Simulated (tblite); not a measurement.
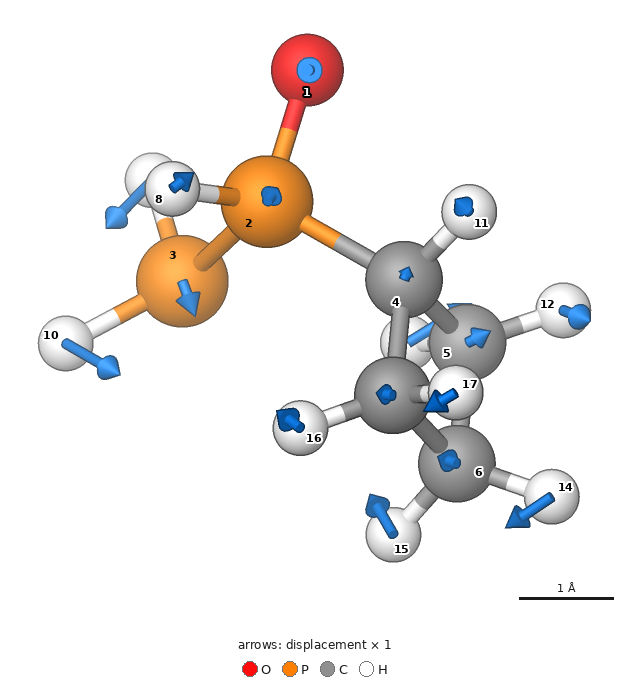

A relaxation of C$_{4}$H$_{10}$OP$_{2}$. The starting structure is drawn; blue arrows show the displacements, at their true length. The two geometries are superimposed by the best rigid fit.

A ball-and-stick model, seen from a free direction.

Theory: GFN2-xTB geometry optimisation, gas phase in tblite 0.8.0. 

Question: What happened in the run?

Answer: After 131 geometry steps the energy has fallen by 1.399 eV. An H atom moves most after the best rigid fit: 1.03 Å. By element the largest moves are H 1.03 Å, O 0.48 Å, P 0.43 Å, C 0.33 Å. Near-neighbour distances that change, for instance: O–P 1.535 → 1.466 Å, H–P 1.458 → 1.392 Å, C–C 1.475 → 1.531 Å, C–P 1.783 → 1.831 Å. Among the angles between lasting bonds that change: P–P–H 108.2° → 89.1°, P–P–H 112.1° → 94.5°, H–P–H 106.7° → 92.8°.

Time and hardware: the GFN2-xTB geometry optimisation behind this (17 atoms in its input) needed 0.93 s of wall time on one thread of Arm Neoverse V1, with a peak memory of 0.18 GiB. The host was shared with other jobs.
